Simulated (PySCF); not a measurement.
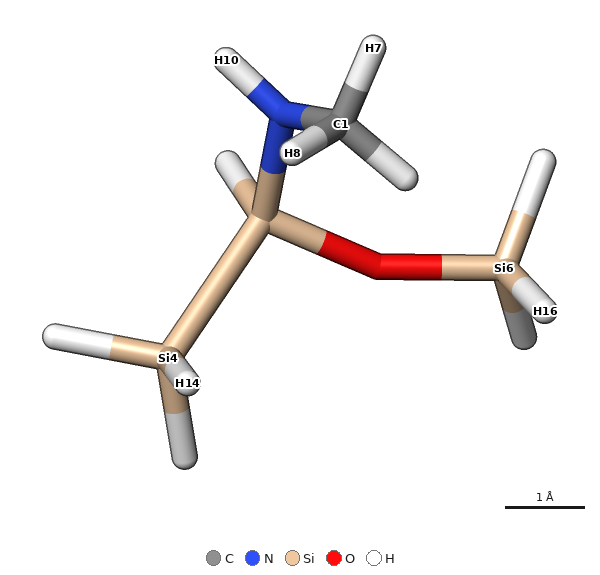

**Figure 1.** The structure as given in the input (stick view, seen at a tilt; atoms are numbered from 1 in the order of the input). Bond lengths as drawn: C–H 1.09 to 1.10 Å, C–N 1.44 Å, H–N 1.01 Å, H–Si 1.46 to 1.47 Å, N–Si 1.73 Å, O–Si 1.61 to 1.63 Å and Si–Si 2.31 Å.

**Run report: CH11NOSi3, NMR shielding calculation**

- system: CH11NOSi3
- method: GIAO HCTH407/pcSseg-1 NMR shielding, non-relativistic, IEF-PCM chloroform (PySCF 2.14.0)

The geometry comes from this level: GFN2-xTB. It belongs to a series of runs on one base structure; here: solvent chloroform; HCTH407/pcSseg-1; conv 1e-07. Figures and captions count atoms from 1; the log counts them from 0 in places.

The input:
```
{"job": {"kind": "nmr", "xc": "HCTH407", "basis": "pcSseg-1", "solvent": "chloroform", "pop": false, "scf": {"conv": 1e-07}}, "charge": 0, "multiplicity": 1}
C     -0.333175     1.945141     0.760035
N     -0.543770     1.413771    -0.566417
Si    -0.429198    -0.269455    -0.943380
Si    -1.917133    -1.694691     0.092250
O      1.029850    -0.775264    -0.423559
Si     2.573962    -0.629800     0.026291
H     -0.020407     2.989760     0.699673
H     -1.229875     1.887730     1.389431
H      0.461411     1.375165     1.237570
H     -1.223897     1.956157    -1.076634
H     -0.370592    -0.248392    -2.409751
H     -3.215505    -1.684123    -0.599249
H     -1.502083    -3.101485     0.146703
H     -2.230014    -1.329600     1.484734
H      3.200886    -1.872366    -0.415078
H      2.568162    -0.497052     1.485818
H      3.174380     0.546535    -0.599423
```

The first line tells a small driver script what to run in PySCF; the rest is the geometry in Å.

Launch command:
```bash
OMP_NUM_THREADS=1 python <driver script> task.json out
```

The program's output:
```
final grid: 128280 points
cycle   1  E = -1043.0841405202  dE =  3.788e-01  |g| = 1.007e+00  |ddm| = 3.728e+00
cycle   2  E = -1042.2004641738  dE =  8.837e-01  |g| = 2.233e+00  |ddm| = 3.907e+00
cycle   3  E = -1043.2697028210  dE = -1.069e+00  |g| = 1.981e-01  |ddm| = 3.373e+00
cycle   4  E = -1043.2745807711  dE = -4.878e-03  |g| = 1.544e-01  |ddm| = 3.513e-01
cycle   5  E = -1043.2796203357  dE = -5.040e-03  |g| = 4.036e-02  |ddm| = 1.973e-01
cycle   6  E = -1043.2799923827  dE = -3.720e-04  |g| = 1.260e-02  |ddm| = 6.011e-02
cycle   7  E = -1043.2800258316  dE = -3.345e-05  |g| = 2.647e-03  |ddm| = 1.078e-02
cycle   8  E = -1043.2800273840  dE = -1.552e-06  |g| = 6.173e-04  |ddm| = 2.831e-03
cycle   9  E = -1043.2800274714  dE = -8.745e-08  |g| = 9.722e-05  |ddm| = 7.864e-04
converged SCF energy = -1043.2800274714

GIAO shielding tensors (ppm)
atom      isotropic    diamagn.    paramagn.     s11        s22        s33       span
  0 C      153.454     246.063     -92.610    128.209    148.598    183.553     55.344
  1 N      222.317     323.120    -100.802    187.531    218.314    261.107     73.576
  2 Si     371.175     881.963    -510.788    346.846    375.917    390.762     43.916
  3 Si     482.724     882.520    -399.796    466.592    486.960    494.620     28.028
  4 O      301.076     400.764     -99.688    227.802    314.569    360.857    133.055
  5 Si     399.852     881.243    -481.391    360.928    368.913    469.715    108.787
  6 H       28.681      28.718      -0.037     24.095     26.566     35.384     11.289
  7 H       28.655      30.204      -1.548     23.552     26.996     35.419     11.867
  8 H       28.925      33.021      -4.095     24.586     28.996     33.194      8.608
  9 H       30.992      32.153      -1.162     22.893     28.955     41.127     18.233
 10 H       26.159      29.946      -3.787     23.248     23.651     31.580      8.332
 11 H       28.821      29.713      -0.892     25.807     26.475     34.181      8.374
 12 H       28.564      30.073      -1.510     25.086     26.859     33.745      8.659
 13 H       28.282      31.059      -2.777     25.184     27.093     32.569      7.385
 14 H       26.542      28.871      -2.328     22.846     24.862     31.919      9.073
 15 H       26.443      30.467      -4.024     23.078     25.091     31.161      8.083
 16 H       26.431      29.707      -3.276     22.957     24.953     31.381      8.425
```

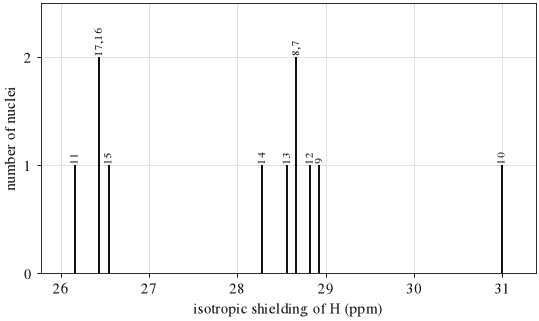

**Figure 2.** Isotropic shieldings of the hydrogen nuclei in this fixed geometry, labelled by atom number; shielding grows to the right, so chemical shift grows to the left. The least shielded is H11 (26.2 ppm), the most shielded H10 (31.0 ppm).

Key numbers:

```json
{"quantity": "outcome", "value": "converged"}
{"quantity": "total energy", "value": "−1043.280027 hartree"}
{"quantity": "HOMO", "value": "−5.44 eV"}
{"quantity": "LUMO", "value": "−0.88 eV"}
{"quantity": "dipole moment", "value": "1.94 D"}
{"quantity": "isotropic shielding, C", "value": "153.5 ppm"}
{"quantity": "isotropic shielding, N", "value": "222.3 ppm"}
{"quantity": "isotropic shielding, Si", "value": "371.2 to 482.7 ppm"}
{"quantity": "isotropic shielding, O", "value": "301.1 ppm"}
{"quantity": "isotropic shielding, H", "value": "26.2 to 31.0 ppm"}
{"quantity": "hardware", "value": "1 CPU thread, shared host"}
{"quantity": "wall time", "value": "15 s"}
{"quantity": "peak memory", "value": "0.89 GiB"}
```

Remarks:

Settings chosen away from the usual ones: solvent chloroform; HCTH407/pcSseg-1; conv 1e-07.

Hardware: one thread of Arm Neoverse V2. The machine was shared with other jobs.
